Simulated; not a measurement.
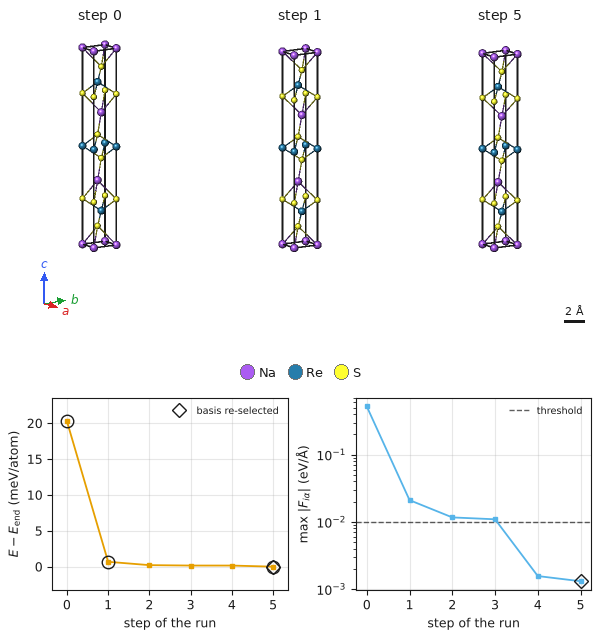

Frames of a relaxation of crystalline NaReS₂ (built on the layered alpha-NaFeO2 type), marked on the history of the run. Style: ball-and-stick. Shown: the conventional cell (3 times the calculation's cell), slightly off an axis. Lengths and directions refer to the drawn axes.

All numbers below come from DFT PBE, scalar-relativistic, plane waves, PAW. Set-up: plane-wave cutoff 420 eV; k-point mesh 15 × 15 × 15; occupations gaussian; smearing width 0.1 eV; collinear spin; cell and atoms relaxed; force threshold 0.01 eV/Å; at most 80 steps.

Describe the path.

The largest moves relative to the cell, 0.014 Å, are those of S atoms. Na and Re stay in place. The volume changes by +3.4 %, with a 3.494 → 3.607 Å (+3.2 %), b 3.495 → 3.607 Å (+3.2 %), c 20.072 → 19.477 Å (−3.0 %). Near-neighbour distances that change, for instance: Re–S 2.410 → 2.451 Å, Na–S 2.860 → 2.855 Å. Among the angles between lasting bonds that change: S–Na–S 104.7° → 101.6°, S–Na–S 75.3° → 78.4°, Na–S–Na 75.3° → 78.4°. The space group stays R-3m (No. 166). Over 4 accepted moves (5 points after the start) the energy falls by 20.3 meV per atom. The largest force component goes from 0.52 to 0.0013 eV/Å. The pressure goes from 5.06 to 0.01 GPa. At 1 point the geometry stayed and the basis and grid were re-selected for the new cell (energy shift of 0.2 meV per atom at most each time). The run took about 4 core-minutes on a shared host. Energy changes below include the shifts from bases selected anew. From step 0 to 1: volume +4.5 %, energy −19.6 meV per atom. From step 1 to 5: volume −1.0 %, energy −0.7 meV per atom.

```
step  E − E(0), meV/atom  largest force component, eV/Å  pressure, GPa  volume, Å³/atom                      note
   0                0.00                         0.5201           5.06           17.689                          
   1              -19.62                         0.0210          -0.64           18.476                          
   2              -20.08                         0.0116          -0.15           18.346                          
   3              -20.14                         0.0109           0.01           18.278                          
   4              -20.14                         0.0016           0.00           18.288                          
   5              -20.30                         0.0013           0.01           18.288  same geometry, new basis
```
